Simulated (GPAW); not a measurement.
Run report: C$_{2}$H$_{3}$O, atomisation calculation

C$_{2}$H$_{3}$O, multiplicity 2, SMILES [CH]1CO1, computed with RPBE/plane waves, UKS, scalar-relativistic datasets (GPAW 26.7.0).

The geometry comes from this level: GFN2-xTB.

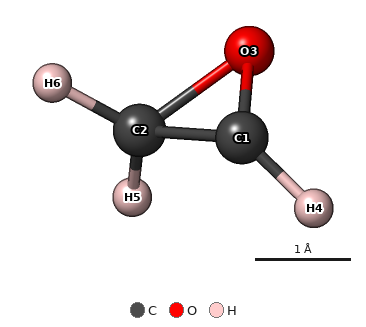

The structure (ball-and-stick view, seen at a tilt; atoms are numbered from 1 in the order of the input). Bond lengths as drawn: C–C 1.45 Å, C–H 1.07 to 1.09 Å and C–O 1.35 to 1.43 Å.

### The input (molecule_atomise.py)
```python
from ase import Atoms
from gpaw import GPAW, PW

# Atomic positions
atoms = Atoms("CCOHHH",
    positions=[[ -0.799330,  -0.344800,  -0.262570],
               [  0.337400,   0.369020,   0.277500],
               [  0.146520,  -1.038240,   0.413310],
               [ -1.077570,  -0.580010,  -1.272710],
               [  1.178620,   0.655570,  -0.345800],
               [  0.214360,   0.938460,   1.190280]])
atoms.center(vacuum=4.5)
atoms.set_initial_magnetic_moments([0.333333, 0.333333, 0.333333, 0.0, 0.0, 0.0])

# Ground state
dft = GPAW(mode=PW(400),
           xc="RPBE",
           occupations={"name": "fermi-dirac", "width": 0.01, "fixmagmom": True},
           maxiter=100,
           symmetry="off",
           txt="molecule.txt")
atoms.calc = dft

e = atoms.get_potential_energy()
e_mol = {"RPBE": e}

# Free atoms in the same box, Hund's rule
e_atom = {}
for symbol in sorted(set(atoms.symbols)):
    atom = Atoms(symbol, cell=atoms.cell, pbc=atoms.pbc)
    atom.center()
    atom.calc = GPAW(mode=PW(400),
                     xc="RPBE",
                     maxiter=150,
                     symmetry="off",
                     hund=True,
                     txt=f'{symbol}_atom.txt')
    e = atom.get_potential_energy()
    e_atom[symbol] = {"RPBE": e}

atomisation = {xc: sum(e_atom[x][xc] for x in atoms.symbols) - e_mol[xc] for xc in e_mol}
for xc, de in atomisation.items():
    print(f'{xc:32} {de:9.3f} eV')
```

Machine: 1 thread of Arm Neoverse V1, 24 GiB of memory available, shared host.

Run as:
```bash
python molecule_atomise.py > molecule_atomise.log
```

### The program's output
```
RPBE                                23.334 eV
```

### Summary

```csv
quantity,value
outcome,converged
energy relative to the program's reference atoms,−29.5481 eV
atomisation energy,23.334 eV
dipole moment,1.43 D
wall time,46 s
peak memory,0.9 GiB
```
